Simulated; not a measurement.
AlH2F3: molecular dynamics (part 1 of 3)

System: AlH2F3.
Method: RKS PBE-D4/cc-pVDZ.

It belongs to a series of runs on one base structure; here: dynamics from the highest image of the converged band. Figures and captions count atoms from 1; the log counts them from 0 in places.

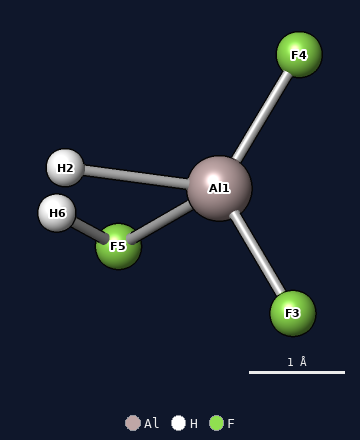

Figure 1. The input geometry (ball-and-stick view, seen at a tilt; atoms are numbered from 1 in the order of the input). Sticks mark near contacts. Bond lengths as drawn: Al–F 1.69 to 1.94 Å, Al–H 1.69 Å and F–H 1.09 Å.

The input:
```yaml
crystal:
  periodic: [false, false, false]
  atoms:
    - { symbol: Al, position_ang: [0.012443, -0.149807, 0.018891] }
    - { symbol: H, position_ang: [0.019821, 0.070088, 1.69492] }
    - { symbol: F, position_ang: [1.480752, 0.159873, -0.765248] }
    - { symbol: F, position_ang: [-1.476614, 0.106293, -0.7452] }
    - { symbol: F, position_ang: [0.049963, -1.923059, 0.816517] }
    - { symbol: H, position_ang: [0.041433, -1.161889, 1.592118] }
basis:
  gaussian: { orbitals: cc-pVDZ }
hamiltonian:
  xc: pbe
  dispersion: d4
md:
  timestep: 0.5
  n_steps: 200
  ensemble: nve
  temperature: 300.0
  initial_velocities: maxwell_boltzmann
  seed: 5354
```

Machine: 1 thread of Arm Neoverse V1, 24 GiB of memory available, shared host.

Launch command:
```bash
dft run input.yaml --threads 1 --pin off --max-ram 2048MiB --backend cpu --events-out ev --progress --plain --runs-dir out
```

The program's output:
```
Engine: dft, aarch64-unknown-linux-gnu
Functional definition: PBE
  parameter kappa = 0.804
  parameter beta = 0.06672455060314922
  exchange = pbe_x(kappa = kappa, mu = beta*pi^2/3)
  correlation = pbe_c(beta = beta)
777 factors; their error is unknown
mean field evaluation 1: about -14768.0063 eV, gradient 5.4e1 eV
mean field evaluation 2: about -14746.2893 eV, gradient 1.3e2 eV
mean field evaluation 4: about -14772.4933 eV, gradient 7.0e0 eV
mean field evaluation 8: about -14772.5722 eV, gradient 4.2e-2 eV
mean field evaluation 16: about -14772.5263 eV, gradient 2.0e-5 eV
mean field -14772.52633216 eV, -542.8803295289 hartree, gradient 2.0e-5 eV, S^2 0.000000; 0 other end points of the search recorded, 0 dependent functions left out
the calculation of the forces begins
reference -14772.52637702 eV, -542.8803311774 hartree; 21, 21 occupied and 49, 49 virtual orbitals, 777 factors
md step     0: t =     0.00 fs  T =   300.0 K  F+E_penalty+E_count = -14772.59745917 eV  E_kin = 0.155112 eV  conserved = -14772.44234717 eV  (24 SCF iters)
these checks for a lower state are left out or cut short: starts, cluster_reference, orbital_swaps, neighbouring_geometries, increment
777 factors; their error is unknown
mean field -14772.52445680 eV, -542.8802606108 hartree, gradient 1.0e-5 eV, S^2 0.000000; 0 other end points of the search recorded, 0 dependent functions left out
the calculation of the forces begins
reference -14772.52450172 eV, -542.8802622614 hartree; 21, 21 occupied and 49, 49 virtual orbitals, 777 factors
md step     1: t =     0.50 fs  T =   296.4 K  F+E_penalty+E_count = -14772.59562249 eV  E_kin = 0.153275 eV  conserved = -14772.44234732 eV  (29 SCF iters)
[... from here on the SCF iterations and repeated set-up lines of each step are left out, up to the last step ...]
md step     2: t =     1.00 fs  T =   286.0 K  F+E_penalty+E_count = -14772.59018382 eV  E_kin = 0.147854 eV  conserved = -14772.44233021 eV  (29 SCF iters)
md step     3: t =     1.50 fs  T =   269.2 K  F+E_penalty+E_count = -14772.58146093 eV  E_kin = 0.139164 eV  conserved = -14772.44229698 eV  (29 SCF iters)
md step     4: t =     2.00 fs  T =   247.1 K  F+E_penalty+E_count = -14772.57002954 eV  E_kin = 0.127779 eV  conserved = -14772.44225030 eV  (29 SCF iters)
md step     5: t =     2.50 fs  T =   221.4 K  F+E_penalty+E_count = -14772.55667982 eV  E_kin = 0.114486 eV  conserved = -14772.44219374 eV  (29 SCF iters)
md step     6: t =     3.00 fs  T =   193.8 K  F+E_penalty+E_count = -14772.54235725 eV  E_kin = 0.100226 eV  conserved = -14772.44213150 eV  (28 SCF iters)
md step     7: t =     3.50 fs  T =   166.4 K  F+E_penalty+E_count = -14772.52809041 eV  E_kin = 0.086022 eV  conserved = -14772.44206867 eV  (29 SCF iters)
md step     8: t =     4.00 fs  T =   141.0 K  F+E_penalty+E_count = -14772.51490704 eV  E_kin = 0.072896 eV  conserved = -14772.44201114 eV  (29 SCF iters)
md step     9: t =     4.50 fs  T =   119.5 K  F+E_penalty+E_count = -14772.50374167 eV  E_kin = 0.061777 eV  conserved = -14772.44196432 eV  (28 SCF iters)
md step    10: t =     5.00 fs  T =   103.3 K  F+E_penalty+E_count = -14772.49534511 eV  E_kin = 0.053411 eV  conserved = -14772.44193364 eV  (29 SCF iters)
md step    11: t =     5.50 fs  T =    93.4 K  F+E_penalty+E_count = -14772.49020295 eV  E_kin = 0.048280 eV  conserved = -14772.44192274 eV  (29 SCF iters)
md step    12: t =     6.00 fs  T =    90.0 K  F+E_penalty+E_count = -14772.48847972 eV  E_kin = 0.046546 eV  conserved = -14772.44193323 eV  (29 SCF iters)
md step    13: t =     6.50 fs  T =    92.9 K  F+E_penalty+E_count = -14772.48999809 eV  E_kin = 0.048034 eV  conserved = -14772.44196374 eV  (29 SCF iters)
md step    14: t =     7.00 fs  T =   101.1 K  F+E_penalty+E_count = -14772.49426099 eV  E_kin = 0.052251 eV  conserved = -14772.44201002 eV  (29 SCF iters)
md step    15: t =     7.50 fs  T =   113.0 K  F+E_penalty+E_count = -14772.50051642 eV  E_kin = 0.058449 eV  conserved = -14772.44206698 eV  (29 SCF iters)
md step    16: t =     8.00 fs  T =   127.1 K  F+E_penalty+E_count = -14772.50784987 eV  E_kin = 0.065724 eV  conserved = -14772.44212628 eV  (26 SCF iters)
md step    17: t =     8.50 fs  T =   141.4 K  F+E_penalty+E_count = -14772.51530096 eV  E_kin = 0.073120 eV  conserved = -14772.44218125 eV  (29 SCF iters)
md step    18: t =     9.00 fs  T =   154.2 K  F+E_penalty+E_count = -14772.52197383 eV  E_kin = 0.079748 eV  conserved = -14772.44222566 eV  (29 SCF iters)
md step    19: t =     9.50 fs  T =   164.2 K  F+E_penalty+E_count = -14772.52713439 eV  E_kin = 0.084879 eV  conserved = -14772.44225533 eV  (29 SCF iters)
md step    20: t =    10.00 fs  T =   170.2 K  F+E_penalty+E_count = -14772.53027840 eV  E_kin = 0.088010 eV  conserved = -14772.44226817 eV  (29 SCF iters)
md step    21: t =    10.50 fs  T =   171.9 K  F+E_penalty+E_count = -14772.53116624 eV  E_kin = 0.088902 eV  conserved = -14772.44226425 eV  (29 SCF iters)
md step    22: t =    11.00 fs  T =   169.4 K  F+E_penalty+E_count = -14772.52982424 eV  E_kin = 0.087579 eV  conserved = -14772.44224540 eV  (29 SCF iters)
md step    23: t =    11.50 fs  T =   163.0 K  F+E_penalty+E_count = -14772.52651735 eV  E_kin = 0.084303 eV  conserved = -14772.44221464 eV  (29 SCF iters)
md step    24: t =    12.00 fs  T =   153.8 K  F+E_penalty+E_count = -14772.52170154 eV  E_kin = 0.079525 eV  conserved = -14772.44217611 eV  (29 SCF iters)
md step    25: t =    12.50 fs  T =   142.8 K  F+E_penalty+E_count = -14772.51596265 eV  E_kin = 0.073829 eV  conserved = -14772.44213381 eV  (29 SCF iters)
md step    26: t =    13.00 fs  T =   131.2 K  F+E_penalty+E_count = -14772.50995182 eV  E_kin = 0.067860 eV  conserved = -14772.44209171 eV  (29 SCF iters)
md step    27: t =    13.50 fs  T =   120.4 K  F+E_penalty+E_count = -14772.50432206 eV  E_kin = 0.062269 eV  conserved = -14772.44205337 eV  (29 SCF iters)
md step    28: t =    14.00 fs  T =   111.5 K  F+E_penalty+E_count = -14772.49967113 eV  E_kin = 0.057649 eV  conserved = -14772.44202174 eV  (29 SCF iters)
md step    29: t =    14.50 fs  T =   105.4 K  F+E_penalty+E_count = -14772.49649368 eV  E_kin = 0.054495 eV  conserved = -14772.44199912 eV  (29 SCF iters)
md step    30: t =    15.00 fs  T =   102.8 K  F+E_penalty+E_count = -14772.49514397 eV  E_kin = 0.053157 eV  conserved = -14772.44198710 eV  (29 SCF iters)
md step    31: t =    15.50 fs  T =   104.1 K  F+E_penalty+E_count = -14772.49580997 eV  E_kin = 0.053823 eV  conserved = -14772.44198663 eV  (29 SCF iters)
md step    32: t =    16.00 fs  T =   109.3 K  F+E_penalty+E_count = -14772.49849870 eV  E_kin = 0.056501 eV  conserved = -14772.44199794 eV  (29 SCF iters)
md step    33: t =    16.50 fs  T =   118.0 K  F+E_penalty+E_count = -14772.50303327 eV  E_kin = 0.061013 eV  conserved = -14772.44202058 eV  (29 SCF iters)
md step    34: t =    17.00 fs  T =   129.6 K  F+E_penalty+E_count = -14772.50906147 eV  E_kin = 0.067008 eV  conserved = -14772.44205336 eV  (26 SCF iters)
md step    35: t =    17.50 fs  T =   143.1 K  F+E_penalty+E_count = -14772.51607656 eV  E_kin = 0.073983 eV  conserved = -14772.44209393 eV  (28 SCF iters)
md step    36: t =    18.00 fs  T =   157.3 K  F+E_penalty+E_count = -14772.52345305 eV  E_kin = 0.081313 eV  conserved = -14772.44214008 eV  (28 SCF iters)
md step    37: t =    18.50 fs  T =   170.8 K  F+E_penalty+E_count = -14772.53049359 eV  E_kin = 0.088306 eV  conserved = -14772.44218764 eV  (28 SCF iters)
md step    38: t =    19.00 fs  T =   182.3 K  F+E_penalty+E_count = -14772.53649347 eV  E_kin = 0.094262 eV  conserved = -14772.44223162 eV  (28 SCF iters)
md step    39: t =    19.50 fs  T =   190.6 K  F+E_penalty+E_count = -14772.54081839 eV  E_kin = 0.098552 eV  conserved = -14772.44226649 eV  (29 SCF iters)
md step    40: t =    20.00 fs  T =   194.8 K  F+E_penalty+E_count = -14772.54299161 eV  E_kin = 0.100705 eV  conserved = -14772.44228639 eV  (29 SCF iters)
md step    41: t =    20.50 fs  T =   194.4 K  F+E_penalty+E_count = -14772.54278251 eV  E_kin = 0.100496 eV  conserved = -14772.44228631 eV  (29 SCF iters)
md step    42: t =    21.00 fs  T =   189.6 K  F+E_penalty+E_count = -14772.54027967 eV  E_kin = 0.098016 eV  conserved = -14772.44226343 eV  (29 SCF iters)
md step    43: t =    21.50 fs  T =   181.2 K  F+E_penalty+E_count = -14772.53592666 eV  E_kin = 0.093708 eV  conserved = -14772.44221896 eV  (29 SCF iters)
md step    44: t =    22.00 fs  T =   170.8 K  F+E_penalty+E_count = -14772.53049501 eV  E_kin = 0.088336 eV  conserved = -14772.44215933 eV  (29 SCF iters)
md step    45: t =    22.50 fs  T =   160.3 K  F+E_penalty+E_count = -14772.52497759 eV  E_kin = 0.082881 eV  conserved = -14772.44209612 eV  (29 SCF iters)
md step    46: t =    23.00 fs  T =   151.6 K  F+E_penalty+E_count = -14772.52040658 eV  E_kin = 0.078363 eV  conserved = -14772.44204373 eV  (29 SCF iters)
md step    47: t =    23.50 fs  T =   146.3 K  F+E_penalty+E_count = -14772.51763252 eV  E_kin = 0.075617 eV  conserved = -14772.44201509 eV  (29 SCF iters)
md step    48: t =    24.00 fs  T =   145.3 K  F+E_penalty+E_count = -14772.51712863 eV  E_kin = 0.075112 eV  conserved = -14772.44201698 eV  (29 SCF iters)
md step    49: t =    24.50 fs  T =   148.6 K  F+E_penalty+E_count = -14772.51888927 eV  E_kin = 0.076842 eV  conserved = -14772.44204737 eV  (29 SCF iters)
md step    50: t =    25.00 fs  T =   155.4 K  F+E_penalty+E_count = -14772.52246210 eV  E_kin = 0.080366 eV  conserved = -14772.44209602 eV  (29 SCF iters)
md step    51: t =    25.50 fs  T =   164.3 K  F+E_penalty+E_count = -14772.52710273 eV  E_kin = 0.084954 eV  conserved = -14772.44214838 eV  (29 SCF iters)
md step    52: t =    26.00 fs  T =   173.7 K  F+E_penalty+E_count = -14772.53199449 eV  E_kin = 0.089803 eV  conserved = -14772.44219104 eV  (29 SCF iters)
md step    53: t =    26.50 fs  T =   182.3 K  F+E_penalty+E_count = -14772.53645549 eV  E_kin = 0.094240 eV  conserved = -14772.44221530 eV  (25 SCF iters)
md step    54: t =    27.00 fs  T =   189.3 K  F+E_penalty+E_count = -14772.54007403 eV  E_kin = 0.097855 eV  conserved = -14772.44221935 eV  (28 SCF iters)
md step    55: t =    27.50 fs  T =   194.4 K  F+E_penalty+E_count = -14772.54274291 eV  E_kin = 0.100536 eV  conserved = -14772.44220672 eV  (29 SCF iters)
md step    56: t =    28.00 fs  T =   198.1 K  F+E_penalty+E_count = -14772.54460537 eV  E_kin = 0.102420 eV  conserved = -14772.44218529 eV  (28 SCF iters)
md step    57: t =    28.50 fs  T =   200.7 K  F+E_penalty+E_count = -14772.54594098 eV  E_kin = 0.103777 eV  conserved = -14772.44216377 eV  (29 SCF iters)
md step    58: t =    29.00 fs  T =   202.9 K  F+E_penalty+E_count = -14772.54703574 eV  E_kin = 0.104887 eV  conserved = -14772.44214915 eV  (29 SCF iters)
md step    59: t =    29.50 fs  T =   204.9 K  F+E_penalty+E_count = -14772.54807396 eV  E_kin = 0.105928 eV  conserved = -14772.44214556 eV  (29 SCF iters)
md step    60: t =    30.00 fs  T =   206.8 K  F+E_penalty+E_count = -14772.54907536 eV  E_kin = 0.106922 eV  conserved = -14772.44215342 eV  (28 SCF iters)
md step    61: t =    30.50 fs  T =   208.3 K  F+E_penalty+E_count = -14772.54988737 eV  E_kin = 0.107717 eV  conserved = -14772.44216994 eV  (28 SCF iters)
md step    62: t =    31.00 fs  T =   209.0 K  F+E_penalty+E_count = -14772.55022606 eV  E_kin = 0.108036 eV  conserved = -14772.44219032 eV  (29 SCF iters)
md step    63: t =    31.50 fs  T =   208.0 K  F+E_penalty+E_count = -14772.54974940 eV  E_kin = 0.107540 eV  conserved = -14772.44220903 eV  (29 SCF iters)
md step    64: t =    32.00 fs  T =   204.9 K  F+E_penalty+E_count = -14772.54814296 eV  E_kin = 0.105922 eV  conserved = -14772.44222128 eV  (29 SCF iters)
md step    65: t =    32.50 fs  T =   199.2 K  F+E_penalty+E_count = -14772.54519765 eV  E_kin = 0.102975 eV  conserved = -14772.44222263 eV  (29 SCF iters)
md step    66: t =    33.00 fs  T =   190.8 K  F+E_penalty+E_count = -14772.54087102 eV  E_kin = 0.098659 eV  conserved = -14772.44221162 eV  (29 SCF iters)
md step    67: t =    33.50 fs  T =   180.1 K  F+E_penalty+E_count = -14772.53531886 eV  E_kin = 0.093131 eV  conserved = -14772.44218762 eV  (29 SCF iters)
md step    68: t =    34.00 fs  T =   167.8 K  F+E_penalty+E_count = -14772.52890588 eV  E_kin = 0.086754 eV  conserved = -14772.44215178 eV  (29 SCF iters)
md step    69: t =    34.50 fs  T =   154.9 K  F+E_penalty+E_count = -14772.52219354 eV  E_kin = 0.080088 eV  conserved = -14772.44210533 eV  (29 SCF iters)
md step    70: t =    35.00 fs  T =   142.9 K  F+E_penalty+E_count = -14772.51591535 eV  E_kin = 0.073864 eV  conserved = -14772.44205090 eV  (29 SCF iters)
md step    71: t =    35.50 fs  T =   133.3 K  F+E_penalty+E_count = -14772.51093748 eV  E_kin = 0.068946 eV  conserved = -14772.44199150 eV  (26 SCF iters)
md step    72: t =    36.00 fs  T =   128.2 K  F+E_penalty+E_count = -14772.50820982 eV  E_kin = 0.066279 eV  conserved = -14772.44193073 eV  (29 SCF iters)
md step    73: t =    36.50 fs  T =   129.3 K  F+E_penalty+E_count = -14772.50870691 eV  E_kin = 0.066834 eV  conserved = -14772.44187290 eV  (28 SCF iters)
md step    74: t =    37.00 fs  T =   138.4 K  F+E_penalty+E_count = -14772.51335859 eV  E_kin = 0.071535 eV  conserved = -14772.44182313 eV  (29 SCF iters)
md step    75: t =    37.50 fs  T =   157.0 K  F+E_penalty+E_count = -14772.52296928 eV  E_kin = 0.081182 eV  conserved = -14772.44178772 eV  (29 SCF iters)
md step    76: t =    38.00 fs  T =   186.3 K  F+E_penalty+E_count = -14772.53812210 eV  E_kin = 0.096347 eV  conserved = -14772.44177509 eV  (29 SCF iters)
md step    77: t =    38.50 fs  T =   226.8 K  F+E_penalty+E_count = -14772.55905797 eV  E_kin = 0.117262 eV  conserved = -14772.44179618 eV  (28 SCF iters)
md step    78: t =    39.00 fs  T =   277.8 K  F+E_penalty+E_count = -14772.58551671 eV  E_kin = 0.143649 eV  conserved = -14772.44186795 eV  (28 SCF iters)
md step    79: t =    39.50 fs  T =   337.5 K  F+E_penalty+E_count = -14772.61651053 eV  E_kin = 0.174496 eV  conserved = -14772.44201488 eV  (28 SCF iters)
md step    80: t =    40.00 fs  T =   401.8 K  F+E_penalty+E_count = -14772.65000884 eV  E_kin = 0.207740 eV  conserved = -14772.44226855 eV  (28 SCF iters)
md step    81: t =    40.50 fs  T =   464.0 K  F+E_penalty+E_count = -14772.68256437 eV  E_kin = 0.239911 eV  conserved = -14772.44265343 eV  (28 SCF iters)
md step    82: t =    41.00 fs  T =   514.3 K  F+E_penalty+E_count = -14772.70908534 eV  E_kin = 0.265910 eV  conserved = -14772.44317532 eV  (28 SCF iters, 3 dispersion substeps)
md step    83: t =    41.50 fs  T =   540.3 K  F+E_penalty+E_count = -14772.72307883 eV  E_kin = 0.279332 eV  conserved = -14772.44374690 eV  (28 SCF iters, 3 dispersion substeps)
md step    84: t =    42.00 fs  T =   529.9 K  F+E_penalty+E_count = -14772.71806895 eV  E_kin = 0.273962 eV  conserved = -14772.44410721 eV  (28 SCF iters, 3 dispersion substeps)
md step    85: t =    42.50 fs  T =   479.5 K  F+E_penalty+E_count = -14772.69172968 eV  E_kin = 0.247920 eV  conserved = -14772.44381018 eV  (27 SCF iters, 3 dispersion substeps)
md step    86: t =    43.00 fs  T =   405.5 K  F+E_penalty+E_count = -14772.65218358 eV  E_kin = 0.209642 eV  conserved = -14772.44254120 eV  (27 SCF iters, 3 dispersion substeps)
md step    87: t =    43.50 fs  T =   349.0 K  F+E_penalty+E_count = -14772.62127181 eV  E_kin = 0.180465 eV  conserved = -14772.44080670 eV  (27 SCF iters, 3 dispersion substeps)
md step    88: t =    44.00 fs  T =   359.2 K  F+E_penalty+E_count = -14772.62576449 eV  E_kin = 0.185722 eV  conserved = -14772.44004227 eV  (27 SCF iters, 3 dispersion substeps)
md step    89: t =    44.50 fs  T =   455.8 K  F+E_penalty+E_count = -14772.67679614 eV  E_kin = 0.235670 eV  conserved = -14772.44112632 eV  (27 SCF iters, 3 dispersion substeps)
md step    90: t =    45.00 fs  T =   609.1 K  F+E_penalty+E_count = -14772.75806552 eV  E_kin = 0.314918 eV  conserved = -14772.44314756 eV  (26 SCF iters, 3 dispersion substeps)
md step    91: t =    45.50 fs  T =   761.9 K  F+E_penalty+E_count = -14772.83850500 eV  E_kin = 0.393912 eV  conserved = -14772.44459254 eV  (27 SCF iters, 3 dispersion substeps)
md step    92: t =    46.00 fs  T =   868.8 K  F+E_penalty+E_count = -14772.89410025 eV  E_kin = 0.449200 eV  conserved = -14772.44489987 eV  (27 SCF iters, 3 dispersion substeps)
md step    93: t =    46.50 fs  T =   915.0 K  F+E_penalty+E_count = -14772.91747745 eV  E_kin = 0.473084 eV  conserved = -14772.44439327 eV  (28 SCF iters, 3 dispersion substeps)
md step    94: t =    47.00 fs  T =   911.0 K  F+E_penalty+E_count = -14772.91458305 eV  E_kin = 0.471010 eV  conserved = -14772.44357311 eV  (28 SCF iters, 3 dispersion substeps)
```

The PBE-D4/cc-pVDZ dynamics run behind this (6 atoms in its input) took 5.4 min of wall time on one thread of Arm Neoverse V1. The machine was shared, so the time is rough. The program was a development build.
